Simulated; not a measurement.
# CuF (model cell, started as CsCl type): following an unstable mode, part 2 of 3

Which phase does CuF (model cell, started as CsCl type) fall into along its unstable mode, and how much energy does it gain?

DFT r2SCAN, scalar-relativistic, plane waves, PAW.

So far, highest frequency on the path or at a solved wavevector (cm⁻¹): step 2 (response at finite wavevector) 273. Also lowest frequency on the path (cm⁻¹): step 2 -134.

The structure was built from a prototype and need not be the compound's stable phase.

**5. Energy along the mode, all amplitudes (two of the runs are shown above)**

An imaginary frequency means negative curvature, so the energy should fall and then rise again as anharmonic terms take over.

Numbers from this step:

```
depth at the lowest point sampled  : 82.24 meV/atom
largest atomic shift at that point : 0.6 Å
```

Energy from the parent against largest atomic shift:

```csv
largest atomic shift (Å),energy from the parent (meV/atom)
0.000,0
0.040,-0.534
0.080,-2.14
0.140,-6.72
0.220,-18.3
0.320,-40.0
0.450,-68.8
0.600,-82.2
```

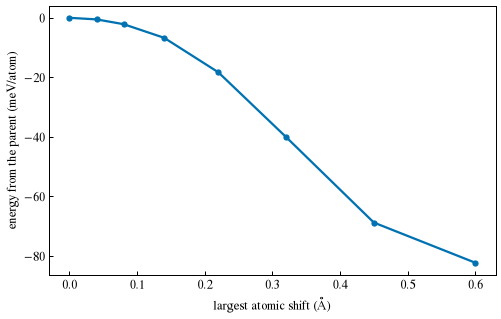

Energy from the parent against largest atomic shift.

Displacement at unit largest shift by atom:

```csv
atom,x (Å),y (Å),z (Å),size
Cu1,0.000,0.000,0.000,0.000
Cu2,0.000,0.000,0.000,0.000
F3,0.707,-0.707,0.000,1.000
F4,-0.707,0.707,0.000,1.000
```

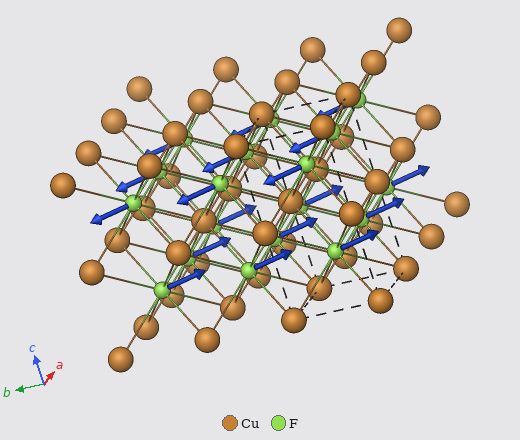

Displacement at unit largest shift as arrows, the longest 1.000 Å. 3×3×1 cells are drawn. Some periodic images of atoms are drawn too.

The lowest of the steps tried is the last one, at 0.6 Å, 82.2 meV/atom below the parent; the bottom of the well need not coincide with a step.

**6. Relaxation from the frozen mode**

Starting from the lowest point found, all atoms and the cell are let go, so that strain and other modes of the same symmetry can join in.

input.yaml

```yaml
crystal:
  lattice:
    - [2.7384665451, 0.0, 0.0]
    - [0.0, 2.7384665451, 0.0]
    - [0.0, 0.0, 5.4769330902]
  atoms:
    - { symbol: Cu, position: [0.0, 0.0, 0.0] }
    - { symbol: Cu, position: [0.0, 0.0, 0.5] }
    - { symbol: F, position: [0.654927607, 0.345072393, 0.25] }
    - { symbol: F, position: [0.345072393, 0.654927607, 0.75] }
kpoints:
  mp_grid: { grid: [14, 14, 8] }
hamiltonian:
  xc: r2scan
scf:
  occupations: { method: methfessel_paxton, width: 0.15 }
output:
  forces: true
  stress: true
  eigenvalues: true
relax:
  adjacent_minimum: "off"
  f_tol: 0.002
  max_steps: 120
  cell: { stress_tol: 0.03 }
```

Run with:

```console
$ dft run input.yaml --threads 4 --pin off --max-ram 7168MiB --backend cpu --events-out ev --progress --plain --runs-dir out
```

Numbers of over 12 decimals in the logs are rounded to 6 here.

The program printed:

```text
[...]
Crystal: 4 atoms, lattice volume = 41.073 Å³
Basis set: ecut = 500 eV, 983 PW (Γ), exchange–correlation on 80×80×160 points (64 copies of the dense FFT grid, shifted against one another)
Bands: 32, of which v1, the nominal top of the filled ones, is band 26 counted from 1 (25 counted from 0)
Symmetry: 8 space group operations
[...]
k-points: 285 of 1568
[...]
SCF iter   1: F=—  HF=-14880.119302 eV  |F-HF|=—  |Δ(HF+E_count)|=         —  Δρ=3.50e-2  dr2=2.77e-1  dr2_τ=5.69e-2  ethr=1.77e-3  ⟨swp⟩=5.0  Hψ=31461  notcnv=0
[...]
SCF iter   7: F=-14880.096146 eV  HF=-14880.096146 eV  |F-HF|=2.10e-9  |Δ(HF+E_count)|=   1.44e-7  S|Δr|=    0.00e0  Δρ=1.17e-5  dr2=2.50e-8  dr2_τ=4.00e-9  ethr=1.92e-10  ⟨swp⟩=6.4  Hψ=41951  notcnv=0
SCF 1 converged in 7 iterations: F = -14880.096146 eV  dr2 = 2.50e-8
[...]
relax step   1: F+E_penalty+E_count = -14880.09614641 eV  Δ(F+E_penalty+E_count) = +0.000e0 eV  max|allowed force component| = 7.073e-2 eV/Å  Δτ_max = 0.0000 Å  P = +13.737 GPa  Ω = 41.073 Å³  (7 SCF iters, dr2 threshold 1.00e-7 eV, accepted)
Crystal: 4 atoms, lattice volume = 44.257 Å³
Basis set: ecut = 500 eV, 1157 PW (Γ), exchange–correlation on 80×80×160 points (64 copies of the dense FFT grid, shifted against one another)
[...]
SCF iter   9: F=-14880.286329 eV  HF=-14880.286329 eV  |F-HF|=3.82e-10  |Δ(HF+E_count)|=   1.31e-7  S|Δr|=    0.00e0  Δρ=2.12e-6  dr2=7.73e-10  dr2_τ=1.17e-10  ethr=7.69e-10  ⟨swp⟩=8.0  Hψ=41341  notcnv=0
SCF 2 converged in 9 iterations: F = -14880.286329 eV  dr2 = 7.73e-10
relax step   2: F+E_penalty+E_count = -14880.28632917 eV  Δ(F+E_penalty+E_count) = -1.902e-1 eV  max|allowed force component| = 1.338e-1 eV/Å  Δτ_max = 0.0449 Å  P = +5.481 GPa  Ω = 44.257 Å³  energy of the carried Pulay correction = -4.076e-3 eV  (9 SCF iters, dr2 threshold 4.00e-7 eV, accepted)
Crystal: 4 atoms, lattice volume = 48.058 Å³
Basis set: ecut = 500 eV, 1221 PW (Γ), exchange–correlation on 80×80×160 points (64 copies of the dense FFT grid, shifted against one another)
[...]
SCF iter   9: F=-14880.400838 eV  HF=-14880.400838 eV  |F-HF|=1.46e-10  |Δ(HF+E_count)|=   1.26e-7  S|Δr|=    0.00e0  Δρ=1.76e-6  dr2=4.86e-10  dr2_τ=2.08e-10  ethr=7.69e-10  ⟨swp⟩=9.8  Hψ=44421  notcnv=0
SCF 3 converged in 9 iterations: F = -14880.400838 eV  dr2 = 4.86e-10
relax step   3: F+E_penalty+E_count = -14880.40083813 eV  Δ(F+E_penalty+E_count) = -1.145e-1 eV  max|allowed force component| = 2.702e-1 eV/Å  Δτ_max = 0.0690 Å  P = -0.129 GPa  Ω = 48.058 Å³  energy of the carried Pulay correction = -8.562e-3 eV  (9 SCF iters, dr2 threshold 4.00e-7 eV, accepted)
[... from here on, the SCF cycles and remarks between the steps are left out ...]
relax step   4: F+E_penalty+E_count = -14880.46077320 eV  Δ(F+E_penalty+E_count) = -5.994e-2 eV  max|allowed force component| = 2.726e-1 eV/Å  Δτ_max = 0.0747 Å  P = -2.116 GPa  Ω = 50.990 Å³  energy of the carried Pulay correction = -1.177e-2 eV  (8 SCF iters, dr2 threshold 4.00e-7 eV, accepted)
relax step   5: F+E_penalty+E_count = -14880.53374095 eV  Δ(F+E_penalty+E_count) = -7.297e-2 eV  max|allowed force component| = 2.456e-2 eV/Å  Δτ_max = 0.0898 Å  P = +0.075 GPa  Ω = 51.456 Å³  energy of the carried Pulay correction = -1.226e-2 eV  (7 SCF iters, dr2 threshold 4.00e-7 eV, accepted)
relax step   6: F+E_penalty+E_count = -14880.57527716 eV  Δ(F+E_penalty+E_count) = -4.154e-2 eV  max|allowed force component| = 1.919e-2 eV/Å  Δτ_max = 0.0560 Å  P = -0.657 GPa  Ω = 51.448 Å³  energy of the carried Pulay correction = -1.225e-2 eV  (8 SCF iters, dr2 threshold 4.00e-7 eV, accepted)
relax step   7: F+E_penalty+E_count = -14880.60626447 eV  Δ(F+E_penalty+E_count) = -3.099e-2 eV  max|allowed force component| = 2.937e-2 eV/Å  Δτ_max = 0.0289 Å  P = -0.764 GPa  Ω = 50.033 Å³  energy of the carried Pulay correction = -1.075e-2 eV  (7 SCF iters, dr2 threshold 4.00e-7 eV, accepted)
relax step   8: F+E_penalty+E_count = -14880.62429133 eV  Δ(F+E_penalty+E_count) = -1.803e-2 eV  max|allowed force component| = 1.307e-2 eV/Å  Δτ_max = 0.0060 Å  P = -0.016 GPa  Ω = 48.205 Å³  energy of the carried Pulay correction = -8.727e-3 eV  (7 SCF iters, dr2 threshold 4.00e-7 eV, accepted)
relax step   9: F+E_penalty+E_count = -14880.63012706 eV  Δ(F+E_penalty+E_count) = -5.836e-3 eV  max|allowed force component| = 1.462e-2 eV/Å  Δτ_max = 0.0075 Å  P = -0.219 GPa  Ω = 46.897 Å³  energy of the carried Pulay correction = -7.233e-3 eV  (8 SCF iters, dr2 threshold 4.00e-7 eV, accepted)
relax step  10: F+E_penalty+E_count = -14880.63198928 eV  Δ(F+E_penalty+E_count) = -1.862e-3 eV  max|allowed force component| = 1.175e-2 eV/Å  Δτ_max = 0.0132 Å  P = +0.196 GPa  Ω = 47.233 Å³  energy of the carried Pulay correction = -7.620e-3 eV  (7 SCF iters, dr2 threshold 4.00e-7 eV, accepted)
relax step  11: F+E_penalty+E_count = -14880.63199472 eV  Δ(F+E_penalty+E_count) = -5.441e-6 eV  max|allowed force component| = 1.700e-3 eV/Å  Δτ_max = 0.0078 Å  P = -0.045 GPa  Ω = 47.319 Å³  energy of the carried Pulay correction = -7.720e-3 eV  (6 SCF iters, dr2 threshold 3.70e-7 eV, accepted)
relax step  12: F+E_penalty+E_count = -14880.63201530 eV  Δ(F+E_penalty+E_count) = -2.058e-5 eV  max|allowed force component| = 1.023e-4 eV/Å  Δτ_max = 0.0002 Å  P = +0.003 GPa  Ω = 47.303 Å³  energy of the carried Pulay correction = -7.702e-3 eV  (5 SCF iters, dr2 threshold 1.85e-8 eV, accepted)
relax step  13: F+E_penalty+E_count = -14880.69970876 eV  Δ(F+E_penalty+E_count) = -6.769e-2 eV  max|allowed force component| = 4.672e-3 eV/Å  Δτ_max = 0.0000 Å  P = +2.132 GPa  Ω = 47.303 Å³  stress off target by 3.47e0 GPa  SCF on the basis re-selected at this cell (its energy is not comparable with the rows above)  (9 SCF iters)
relax step  14: F+E_penalty+E_count = -14880.73049591 eV  Δ(F+E_penalty+E_count) = -3.079e-2 eV  max|allowed force component| = 1.125e-3 eV/Å  Δτ_max = 0.0524 Å  P = +1.156 GPa  Ω = 47.664 Å³  energy of the carried Pulay correction = -4.865e-4 eV  (8 SCF iters, dr2 threshold 4.00e-7 eV, accepted)
relax step  15: F+E_penalty+E_count = -14880.74219545 eV  Δ(F+E_penalty+E_count) = -1.170e-2 eV  max|allowed force component| = 1.962e-2 eV/Å  Δτ_max = 0.0496 Å  P = +0.241 GPa  Ω = 47.699 Å³  energy of the carried Pulay correction = -6.393e-4 eV  (9 SCF iters, dr2 threshold 4.00e-7 eV, accepted)
relax step  16: F+E_penalty+E_count = -14880.74581268 eV  Δ(F+E_penalty+E_count) = -3.617e-3 eV  max|allowed force component| = 2.892e-3 eV/Å  Δτ_max = 0.0104 Å  P = +0.037 GPa  Ω = 48.394 Å³  energy of the carried Pulay correction = -1.305e-3 eV  (7 SCF iters, dr2 threshold 4.00e-7 eV, accepted)
relax step  17: F+E_penalty+E_count = -14880.74584461 eV  Δ(F+E_penalty+E_count) = -3.194e-5 eV  max|allowed force component| = 1.160e-3 eV/Å  Δτ_max = 0.0037 Å  P = +0.037 GPa  Ω = 48.559 Å³  energy of the carried Pulay correction = -1.453e-3 eV  (7 SCF iters, dr2 threshold 1.46e-7 eV, accepted)
relax step  18: F+E_penalty+E_count = -14880.74582534 eV  Δ(F+E_penalty+E_count) = +1.927e-5 eV  max|allowed force component| = 1.379e-4 eV/Å  Δτ_max = 0.0000 Å  P = -0.005 GPa  Ω = 48.580 Å³  energy of the carried Pulay correction = -1.474e-3 eV  (6 SCF iters, dr2 threshold 1.36e-8 eV, accepted)
relax step  19: F+E_penalty+E_count = -14880.74748972 eV  Δ(F+E_penalty+E_count) = -1.664e-3 eV  max|allowed force component| = 4.007e-4 eV/Å  Δτ_max = 0.0000 Å  P = -0.002 GPa  Ω = 48.580 Å³  stress off target by 3.00e-2 GPa  SCF on the basis re-selected at this cell (its energy is not comparable with the rows above)  (9 SCF iters)
relax step  20: F+E_penalty+E_count = -14880.74748565 eV  Δ(F+E_penalty+E_count) = +4.067e-6 eV  max|allowed force component| = 5.856e-5 eV/Å  Δτ_max = 0.0001 Å  P = +0.001 GPa  Ω = 48.590 Å³  energy of the carried Pulay correction = -8.528e-6 eV  (6 SCF iters, dr2 threshold 2.25e-9 eV, accepted)
[...]
SCF iter   6: F=-14880.747494 eV  HF=-14880.747494 eV  |F-HF|=5.46e-12  |Δ(HF+E_count)|=  4.18e-11  S|Δr|=    0.00e0  Δρ=7.52e-8  dr2=1.55e-12  dr2_τ=4.47e-13  ethr=1.00e-12  ⟨swp⟩=5.0  Hψ=36128  notcnv=0
SCF 21 converged in 6 iterations: F = -14880.747494 eV  dr2 = 1.55e-12
relax step  21: F+E_penalty+E_count = -14880.74749398 eV  Δ(F+E_penalty+E_count) = -8.335e-6 eV  max|allowed force component| = 5.922e-5 eV/Å  Δτ_max = 0.0000 Å  P = +0.000 GPa  Ω = 48.590 Å³  stress off target by 1.02e-3 GPa  SCF on the basis re-selected at this cell (its energy is not comparable with the rows above)  (6 SCF iters)
[...]
SCF converged after 6 iterations
[...]
Free energy (F): -14880.747494 eV
[...]
Internal energy: -14880.747547 eV  (E = F + TS)
E sigma→0 (E₀):  -14880.747507 eV
Entropy (-TS):   0.000053 eV (0.013 meV/atom)
Fermi energy:    9.081895 eV
[...]
--- Forces (eV/Å), atoms counted from 1 ---
  atom   1  Cu    -0.00000000    -0.00000000     0.00000000
  atom   2  Cu    -0.00000000    -0.00000000     0.00000000
  atom   3  F     -0.00005922     0.00005922     0.00000000
  atom   4  F      0.00005922    -0.00005922    -0.00000000
  max |Σ_I F_I| component: 4.34e-19 eV/Å
--- Stress (GPa, compression-positive) ---
        0.000544       0.000475      -0.000000
        0.000475       0.000544       0.000000
       -0.000000       0.000000       0.000316
  P = ⅓ Tr σ = 0.0005 GPa (0.005 kbar)
--- Band table (eV; the first three rows and the last of 285) ---
  k-point 0: bands = [... 22 lower, 7.1538, 7.1619, 7.2539, 7.6984, 9.3599, 12.8218, 14.6719, 20.6737, ... 2 higher]
  k-point 1: bands = [... 22 lower, 7.1718, 7.1769, 7.2502, 7.6776, 9.4469, 12.5539, 14.9549, 20.0776, ... 2 higher]
  k-point 2: bands = [... 22 lower, 7.2066, 7.2263, 7.2417, 7.6180, 9.7108, 11.9863, 15.5760, 19.0944, ... 2 higher]
  k-point 284: bands = [... 22 lower, 7.5471, 7.5471, 8.3761, 8.3761, 12.2222, 12.2222, 15.8167, 15.8167, ... 2 higher]
--- Relaxed structure (18 steps of the walk, 18 accepted, 3 SCFs on fresh bases) ---
  F+E_penalty+E_count = -14880.74749398 eV   max|allowed force component| = 5.922e-5 eV/Å   (the final SCF, on the basis selected at the relaxed cell)
  cell:  # Å, volume = 48.5902 Å³
    - [2.746317, 0.719110, 0.0]
    - [0.719110, 2.746317, 0.0]
    - [0.0, 0.0, 6.916627]
  atoms:
    - { symbol: Cu, position: [8.722519964799864e-19, -3.15495402982124e-19, 0] }
    - { symbol: Cu, position: [8.722519964799864e-19, -3.154954029821241e-19, 0.500000] }
    - { symbol: F, position: [0.774921, 0.225079, 0.250000] }
    - { symbol: F, position: [0.225079, 0.774921, 0.750000] }
```

Elapsed: 4.1 min, on 4 threads of Arm Neoverse V1, shared host; peak memory 0.82 GiB; 16 min of CPU time.

The steps of the relaxation:

```csv
step,energy less that of the first step (eV),largest force component (eV/Å),pressure (GPa),volume (Å³)
1,0.0000,0.0707,13.74,41.07
2,-0.1902,0.1338,5.48,44.26
3,-0.3047,0.2702,-0.13,48.06
4,-0.3646,0.2726,-2.12,50.99
5,-0.4376,0.0246,0.07,51.46
6,-0.4791,0.0192,-0.66,51.45
7,-0.5101,0.0294,-0.76,50.03
8,-0.5281,0.0131,-0.02,48.20
9,-0.5340,0.0146,-0.22,46.90
10,-0.5358,0.0117,0.20,47.23
11,-0.5358,0.0017,-0.05,47.32
12,-0.5359,0.0001,0.00,47.30
13*,-0.6036,0.0047,2.13,47.30
14,-0.6344,0.0011,1.16,47.66
15,-0.6460,0.0196,0.24,47.70
16,-0.6497,0.0029,0.04,48.39
17,-0.6497,0.0012,0.04,48.56
18,-0.6497,0.0001,-0.01,48.58
19*,-0.6513,0.0004,0.00,48.58
20,-0.6513,0.0001,0.00,48.59
21*,-0.6513,0.0001,0.00,48.59
```

Relaxation steps marked * repeat the geometry before them on a plane-wave basis chosen anew for their cell, so energy and pressure can jump there.

Forces are held to the 8 operations that the run works with; a distortion that breaks them can't arise in this run.

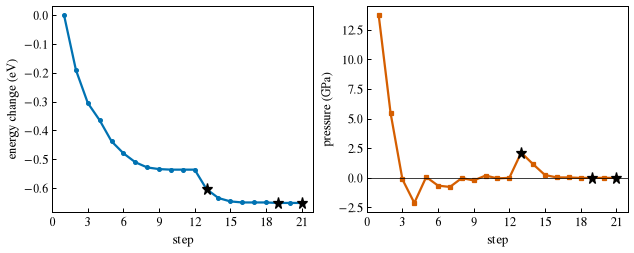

Energy and pressure along the relaxation. Stars mark steps on a basis chosen anew.

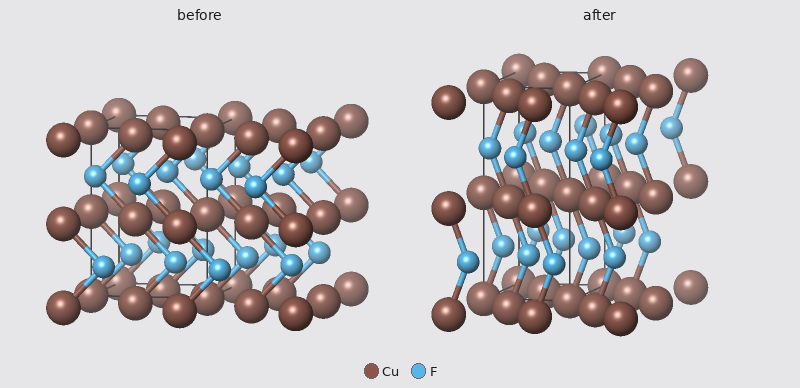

Before and after, at one scale. Bonds to atoms that aren't drawn are left out.

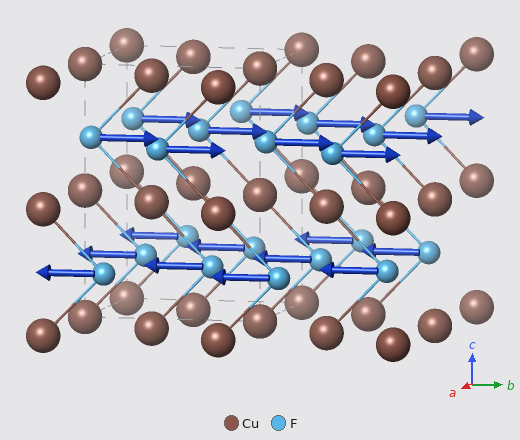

Displacements in the relaxation, exaggerated, measured against the changing cell; the longest in the cell stands for 0.34 Å. Bonds to atoms that aren't drawn are left out. 2×2×1 conventional cells are drawn. Some periodic images of atoms are drawn too.

```csv
cell as run,before,after,change
a (Å),2.738,2.839,+3.7 %
b (Å),2.738,2.839,+3.7 %
c (Å),5.477,6.917,+26.3 %
γ (°),90.00,60.65,-32.6 %
volume (Å³/atom),10.27,12.15,+18.3 %
```

The atoms that moved most (Å, as changes of fractional coordinates times the final cell):

```csv
atom,dx,dy,dz,length
F3,0.243,-0.243,0.000,0.344
F4,-0.243,0.243,0.000,0.344
```

Final coordinates:

```cif
data_structure
_symmetry_space_group_name_H-M 'P 1'
_symmetry_Int_Tables_number 1
_cell_length_a 2.8389
_cell_length_b 2.8389
_cell_length_c 6.9166
_cell_angle_alpha 90.000
_cell_angle_beta 90.000
_cell_angle_gamma 60.654
_cell_volume 48.59
loop_
_atom_site_label
_atom_site_type_symbol
_atom_site_fract_x
_atom_site_fract_y
_atom_site_fract_z
_atom_site_occupancy
Cu1 Cu 0.00000 0.00000 0.00000 1
Cu2 Cu 0.00000 0.00000 0.50000 1
F3 F 0.77492 0.22508 0.25000 1
F4 F 0.22508 0.77492 0.75000 1
```

This step gave:

```
pressure          : 4.68e-4 GPa
volume per atom   : 12.15 Å³
gap on the k-mesh : 0.6391 eV
```

The distorted start has space group Cmcm; the relaxation ends in Cmcm.

**7. The new phase in its own primitive cell**

The relaxed structure is symmetrised, reduced to its primitive cell and relaxed tightly, as its phonons need.

input.yaml

```yaml
crystal:
  lattice:
    - [2.4504270453, -1.4334513971, 0.0]
    - [2.4504270453, 1.4334513971, 0.0]
    - [0.0, 0.0, 6.9166274371]
  atoms:
    - { symbol: Cu, position: [0.0, 0.0, 0.0] }
    - { symbol: Cu, position: [0.0, 0.0, 0.5] }
    - { symbol: F, position: [0.7749208341, 0.2250791659, 0.25] }
    - { symbol: F, position: [0.2250791659, 0.7749208341, 0.75] }
kpoints:
  mp_grid: { grid: [10, 10, 4] }
hamiltonian:
  xc: r2scan
scf:
  occupations: { method: fixed }
output:
  forces: true
  stress: true
  eigenvalues: true
relax:
  adjacent_minimum: "off"
  f_tol: 0.001
  max_steps: 60
  cell: { stress_tol: 0.01 }
```

The program printed:

```text
[...]
Crystal: 4 atoms, lattice volume = 48.590 Å³
Basis set: ecut = 500 eV, 1241 PW (Γ), exchange–correlation on 96×96×216 points (64 copies of the dense FFT grid, shifted against one another)
Bands: 32, of which v1, the nominal top of the filled ones, is band 26 counted from 1 (25 counted from 0)
Symmetry: 8 space group operations
[...]
k-points: 93 of 400
[...]
--- Relaxed structure (1 steps of the walk, 1 accepted, 1 SCFs on fresh bases) ---
[...]
cell:  # Å, volume = 48.5902 Å³
    - [2.4504270453, -1.4334513971, 0.0]
    - [2.4504270453, 1.4334513971, 0.0]
    - [0.0, 0.0, 6.9166274371]
  atoms:
    - { symbol: Cu, position: [0.0, 0.0, 0.0] }
    - { symbol: Cu, position: [0.0, 0.0, 0.500000] }
    - { symbol: F, position: [0.7749208341, 0.225079, 0.250000] }
    - { symbol: F, position: [0.225079, 0.7749208341, 0.750000] }
[key lines of the parts left out:]
SCF converged after 8 iterations
Free energy (F): -14880.747501 eV
Fermi energy:    8.718581 eV
P = ⅓ Tr σ = 0.0010 GPa (0.010 kbar)
```

Run time: 10 s. Hardware: 4 threads; peak memory 0.58 GiB.

Little changed from the start: no atom moved by 0.005 Å and no cell edge by 0.1 %.

This step gave:

- pressure: 0.001024 GPa
- gap on the k-mesh: 0.6413 eV
- direct gap on mesh: 1.661 eV

The largest force component left is 0.100 meV/Å and the pressure is 0.001 GPa, within the tolerances set. The cell now holds 12.15 Å³/atom.

(Continued in part 3 of 3.)

[Logs are printed without paths, hosts, clocks, repeated set-up lines and the standing remarks that a program may print on its own settings, such as how far it seeks lower states.]

[Hosts, paths, dates, database ids (printed as entryN), source tags and the programs' standing remarks are cut or masked in the printed files.]
